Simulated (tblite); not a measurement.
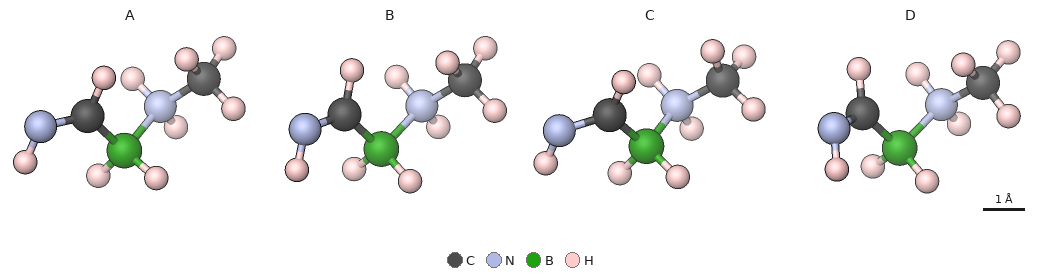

4 geometries from one relaxation of C2H9BN2, in shuffled order. A ball-and-stick model, seen from a free direction.

Level of theory: GFN2-xTB geometry optimisation, gas phase (tblite 0.8.0). 

Question: Order the frames from highest to lowest energy.

Answer: C, A, B, D. They are steps 0, 45, 68, 107, at +14.5 kcal/mol, +1.01 kcal/mol, +0.47 kcal/mol relative to the last. The atom that moves furthest after the best rigid fit is an H atom (1.51 Å). Largest moves by element: H 1.51 Å, N 0.64 Å, C 0.40 Å, B 0.36 Å. Near-neighbour distances that change, for instance: B–N 1.558 → 1.643 Å, H–N 1.063 → 1.017 Å, C–N 1.419 → 1.461 Å, C–H 1.060 → 1.102 Å. Among the angles between lasting bonds that change: B–C–N 117.2° → 130.1°, N–C–H 119.4° → 111.9°, H–B–H 106.1° → 113.0°. Groups turn about B–C by about 65°. After 107 geometry steps the energy has fallen by 14.5 kcal/mol. Cost: 1.1 s on 1 thread of Intel(R) Xeon(R) Processor @ 2.50GHz (shared host).
